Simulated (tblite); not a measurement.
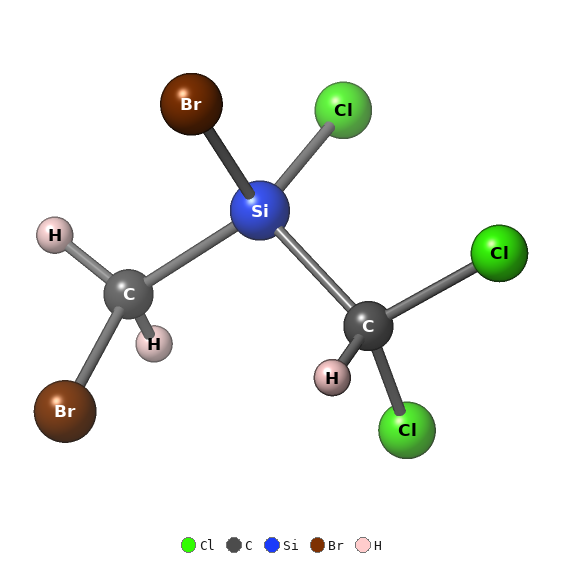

Orthographic view. Atoms fade into the background with distance from the viewer. Computed geometry: GFN2-xTB optimisation. A GFN2-xTB frequency run at this geometry shows a minimum.

Question: Write the InChI string.

Answer: InChI=1S/C2H3Br2Cl3Si/c3-1-8(4,7)2(5)6/h2H,1H2/t8-/m0/s1

The GFN2-xTB harmonic vibrations run behind this (11 atoms in its input) took 0.58 s on one thread of Arm Neoverse V2, with a peak memory of 0.18 GiB. The host was shared, so the time is rough.
